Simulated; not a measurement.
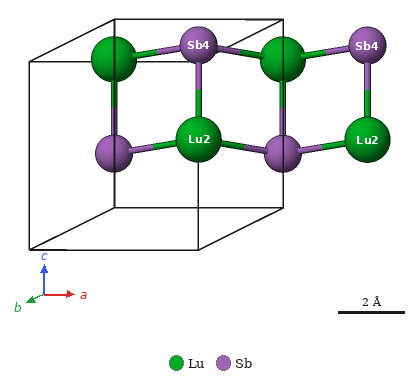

Figure 1. The structure (ball-and-stick view of the cell of the calculation, repeated 2 × 1 × 1, seen at an oblique angle; atoms are numbered from 1 in the order of the input). An atom can appear more than once, as a periodic image. Near neighbours in the periodic cell (some may lie outside the picture): Lu has 5 Sb at 2.98 to 3.01 Å; Sb has 5 Lu at 2.98 to 3.01 Å.

**Single-point calculation, with input and output: LuSb**

System: LuSb (P6₃/mmc, 4 atoms in the cell).
Method: independent-particle optics of PBE with spin-orbit coupling bands, plane waves, PAW.

The structure was built on a prototype by a generator. The run did not end well. The geometry comes from this level: r2SCAN. Figures and captions count atoms from 1; the log counts them from 0 in places.

**Input**
```yaml
crystal:
  lattice:
    - [5.158979196, 0.0, 0.0]
    - [-2.579489598, 4.4678070413, 0.0]
    - [0.0, 0.0, 6.0161771962]
  atoms:
    - { symbol: Lu, position: [0.3333333333, 0.6666666667, -0.0625] }
    - { symbol: Lu, position: [0.6666666667, 0.3333333333, 0.4375] }
    - { symbol: Sb, position: [0.3333333333, 0.6666666667, 0.4375] }
    - { symbol: Sb, position: [0.6666666667, 0.3333333333, 0.9375] }
kpoints:
  mp_grid: { grid: [6, 6, 4] }
hamiltonian:
  xc: pbe
scf:
  occupations: { method: fermi_dirac, width: 0.02 }
  n_extra_bands: 32
magnetization:
  noncollinear: true
  spin_orbit: true
output:
  optics: { e_range: [0, 12], de: 0.05, sigma: 0.1, bands: scf }
```

Run as:
```bash
dft run input.yaml --threads 4 --pin off --max-ram 3686MiB --backend cpu --events-out ev --progress --plain --runs-dir out
```

**Log**
```
scf.n_extra_bands = 32 over 80 filled bands (N_el = 80.0): the run solves 112 bands
Engine: dft, aarch64-unknown-linux-gnu
Pseudopotentials: kind: paw_fr
Pseudopotential: Lu, paw_fr, valence charge 25, recommended cutoff 420 eV (normal), Lu.paw#standard-fr
Pseudopotential: Sb, paw_fr, valence charge 15, recommended cutoff 420 eV (normal), Sb.paw#standard-fr
Functional definition: PBE
  parameter kappa = 0.804
  parameter beta = 0.06672455060314922
  exchange = pbe_x(kappa = kappa, mu = beta*pi^2/3)
  correlation = pbe_c(beta = beta)
non-collinear run that drives no moment, with spin-orbit: no starting moment large enough to seed its density (crystal.atoms[].spin), no starting occupations that ask for one, no magnetisation constraint and no magnetic field, so the semilocal B_xc is pinned to zero
Crystal: 4 atoms, lattice volume = 138.669 Å³
Basis set: ecut = 420 eV, 2679 PW (Γ)
Bands: 112, of which v1, the nominal top of the filled ones, is band 80 counted from 1 (79 counted from 0)
Symmetry: 24 space group operations + 24 with time reversal
Magnetic group: BNS 194.264 (UNI 1494), of the structure as read, at distance tolerance 5.2e-5 Å
k-points: 21 of 144
Projection manifold: j_resolved (fully-relativistic pseudo-atomic orbitals)
Non-local potential: Lu, projectors of the file, l = 0: 3, l = 1: 4, l = 2: 4, l = 3: 6
Non-local potential: Sb, projectors of the file, l = 0: 2, l = 1: 4, l = 2: 4, l = 3: 4
PAW form: soft (Blöchl's): semilocal exchange-correlation on the pseudo side does not see the compensation charge
PAW one-centre angular grid: Lu, 590 points (default); XC on 64 Gauss nodes
PAW one-centre angular grid: Sb, 590 points (default); XC on 96 Gauss nodes
Initial density: superposition of atomic densities (chi_scale 0.1, normalization cell, long waves kept (reshape's long-wave potential 0.00 eV rms))
Initial wavefunctions: pseudopotential atomic-orbital guess
Functional: x = pbe(κ = 0.804, μ = 0.2195149727645171), c = pbe(β = 0.06672455060314922)
SCF iter   1: F=—  HF=-42477.017433 eV  |F-HF|=—  |Δ(HF+E_count)|=         —  Δρ=4.29e-2  dr2=3.17e0  dr2_m=0.00e0 (ungated)  ethr=3.10e-3  |M|=0.00e0 ∫|m|=0.00e0 μB  |m|>n=0.0e0 m-floor=0.0e0 τ_xc=0.0e0  β_m=0.30  ⟨swp⟩=6.7  Hψ=6486  notcnv=0  defer=190
preconditioner: auto → Resta (q_TF=auto, 2.489 Å⁻¹)  ε∞=3.2  [insulator: Δε(μ)=0.131 eV  Ē_g=18.146 eV  σ=0.020 eV  W_gap=0.61  n_scr=28 (ndim 8)  ℏωp=26.8 eV  f_vac=0.103  D(μ)=0.51/eV (n_scr^D=0)  ε∞_Penn≈3.2]
spin=Noncollinear: Resta preconditioning applied to the charge; magnetization (m_x, m_y, m_z) channels mix plain (no charge-response kernel on spin).
SCF iter   2: F=—  HF=-42476.285624 eV  |F-HF|=—  |Δ(HF+E_count)|=   7.32e-1  Δρ=2.53e-2  dr2=1.06e0  dr2_m=0.00e0 (ungated)  ethr=3.10e-3  |M|=0.00e0 ∫|m|=0.00e0 μB  |m|>n=0.0e0 m-floor=0.0e0 τ_xc=0.0e0  β_m=0.45  ⟨swp⟩=3.5  Hψ=2268  notcnv=0  defer=524
SCF iter   3: F=—  HF=-42476.029664 eV  |F-HF|=—  |Δ(HF+E_count)|=   2.56e-1  Δρ=1.12e-2  dr2=2.08e-1  dr2_m=0.00e0 (ungated)  ethr=1.33e-3  |M|=0.00e0 ∫|m|=0.00e0 μB  |m|>n=0.0e0 m-floor=0.0e0 τ_xc=0.0e0  β_m=0.44  ⟨swp⟩=2.6  Hψ=1951  notcnv=0  defer=532
SCF iter   4: F=—  HF=-42476.011682 eV  |F-HF|=—  |Δ(HF+E_count)|=   1.80e-2  Δρ=5.36e-3  dr2=5.57e-2  dr2_m=0.00e0 (ungated)  ethr=2.60e-4  |M|=0.00e0 ∫|m|=0.00e0 μB  |m|>n=0.0e0 m-floor=0.0e0 τ_xc=0.0e0  β_m=0.72  ⟨swp⟩=3.8  Hψ=1922  notcnv=0  defer=532
SCF iter   5: F=—  HF=-42476.021079 eV  |F-HF|=—  |Δ(HF+E_count)|=   9.40e-3  Δρ=1.58e-3  dr2=4.37e-3  dr2_m=0.00e0 (ungated)  ethr=6.97e-5  |M|=0.00e0 ∫|m|=0.00e0 μB  |m|>n=0.0e0 m-floor=0.0e0 τ_xc=0.0e0  β_m=0.74  ⟨swp⟩=2.9  Hψ=2313  notcnv=0  defer=532
SCF iter   6: F=—  HF=-42476.020482 eV  |F-HF|=—  |Δ(HF+E_count)|=   5.98e-4  Δρ=3.88e-4  dr2=3.59e-4  dr2_m=0.00e0 (ungated)  ethr=5.46e-6  |M|=0.00e0 ∫|m|=0.00e0 μB  |m|>n=0.0e0 m-floor=0.0e0 τ_xc=0.0e0  β_m=0.85  ⟨swp⟩=2.1  Hψ=1847  notcnv=0  defer=532
SCF iter   7: F=—  HF=-42476.020961 eV  |F-HF|=—  |Δ(HF+E_count)|=   4.79e-4  Δρ=1.94e-4  dr2=7.26e-5  dr2_m=0.00e0 (ungated)  ethr=4.48e-7  |M|=0.00e0 ∫|m|=0.00e0 μB  |m|>n=0.0e0 m-floor=0.0e0 τ_xc=0.0e0  β_m=0.93  ⟨swp⟩=2.7  Hψ=1781  notcnv=0  defer=532
SCF iter   8: F=—  HF=-42476.021094 eV  |F-HF|=—  |Δ(HF+E_count)|=   1.33e-4  Δρ=5.29e-5  dr2=3.46e-6  dr2_m=0.00e0 (ungated)  ethr=9.08e-8  |M|=0.00e0 ∫|m|=0.00e0 μB  |m|>n=0.0e0 m-floor=0.0e0 τ_xc=0.0e0  β_m=0.96  ⟨swp⟩=2.0  Hψ=1761  notcnv=0  defer=532
SCF iter   9: F=—  HF=-42476.021016 eV  |F-HF|=—  |Δ(HF+E_count)|=   7.71e-5  Δρ=2.44e-5  dr2=5.22e-7  dr2_m=0.00e0 (ungated)  ethr=4.32e-9  |M|=0.00e0 ∫|m|=0.00e0 μB  |m|>n=0.0e0 m-floor=0.0e0 τ_xc=0.0e0  β_m=0.98  ⟨swp⟩=3.3  Hψ=2455  notcnv=0  defer=532
SCF iter  10: F=—  HF=-42476.021017 eV  |F-HF|=—  |Δ(HF+E_count)|=   6.02e-7  Δρ=6.91e-6  dr2=3.77e-8  dr2_m=0.00e0 (ungated)  ethr=6.53e-10  |M|=0.00e0 ∫|m|=0.00e0 μB  |m|>n=0.0e0 m-floor=0.0e0 τ_xc=0.0e0  β_m=0.95  ⟨swp⟩=2.0  Hψ=1396  notcnv=0  defer=532
SCF iter  11: F=—  HF=-42476.021017 eV  |F-HF|=—  |Δ(HF+E_count)|=   5.02e-9  Δρ=7.85e-7  dr2=7.05e-10  dr2_m=0.00e0 (ungated)  ethr=4.72e-11  |M|=0.00e0 ∫|m|=0.00e0 μB  |m|>n=0.0e0 m-floor=0.0e0 τ_xc=0.0e0  β_m=0.97  ⟨swp⟩=2.5  Hψ=1784  notcnv=0  defer=532
SCF iter  12: F=—  HF=-42476.021017 eV  |F-HF|=—  |Δ(HF+E_count)|=    0.00e0  Δρ=1.69e-7  dr2=2.50e-11  dr2_m=0.00e0 (ungated)  ethr=1.00e-12  |M|=0.00e0 ∫|m|=0.00e0 μB  |m|>n=0.0e0 m-floor=0.0e0 τ_xc=0.0e0  β_m=0.93  ⟨swp⟩=2.9  Hψ=2102  notcnv=0  defer=532
SCF iter  13: F=-42476.021017 eV  HF=-42476.021017 eV  |F-HF|=7.28e-12  |Δ(HF+E_count)|=  2.91e-11  Δρ=3.76e-8  dr2=1.30e-12  dr2_m=0.00e0 (ungated)  ethr=1.00e-12  |M|=0.00e0 ∫|m|=0.00e0 μB  |m|>n=0.0e0 m-floor=0.0e0 τ_xc=0.0e0  ⟨swp⟩=14.1  Hψ=7949  notcnv=0
SCF 1 converged in 13 iterations: F = -42476.021017 eV  dr2 = 1.30e-12
  greatest PAW one-centre occupation: 0.998 electrons in one spin orbital (limit 2), on the Lu atom at site 1 (counted from 0), in its partial waves of l = 0
```

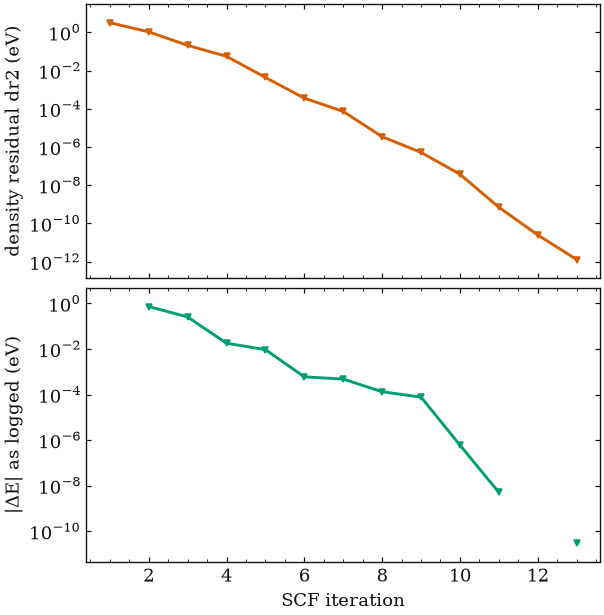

Figure 2. Convergence of the self-consistent field: density residual dr2 and size of the energy change against the SCF iteration. The run ended after 13 iterations.

```
Optics k sum: 0 of 21 k-points
Optics k sum: 2 of 21 k-points
Optics k sum: 3 of 21 k-points
Optics k sum: 4 of 21 k-points
Optics k sum: 5 of 21 k-points
Optics k sum: 6 of 21 k-points
Optics k sum: 7 of 21 k-points
Optics k sum: 8 of 21 k-points
Optics k sum: 9 of 21 k-points
Optics k sum: 10 of 21 k-points
Optics k sum: 11 of 21 k-points
Optics k sum: 12 of 21 k-points
Optics k sum: 13 of 21 k-points
Optics k sum: 14 of 21 k-points
Optics k sum: 15 of 21 k-points
Optics k sum: 16 of 21 k-points
Optics k sum: 17 of 21 k-points
Optics k sum: 18 of 21 k-points
Optics k sum: 19 of 21 k-points
Optics k sum: 20 of 21 k-points
Optics k sum: 21 of 21 k-points
Optics k sum: 0 of 21 k-points
Optics k sum: 2 of 21 k-points
Optics k sum: 3 of 21 k-points
Optics k sum: 4 of 21 k-points
```

**What the run reported**

```tsv
quantity	value
outcome	stopped at the time limit
space group (tolerance 0.01 Å)	P6₃/mmc (194)
hardware	4 threads of Arm Neoverse V2, 24 GiB of memory available, shared host
wall time	4.7 min (CPU time 15 min)
peak memory	1.3 GiB
```

**Diagnosis**

The run was cut off by its time limit, so the output is incomplete.
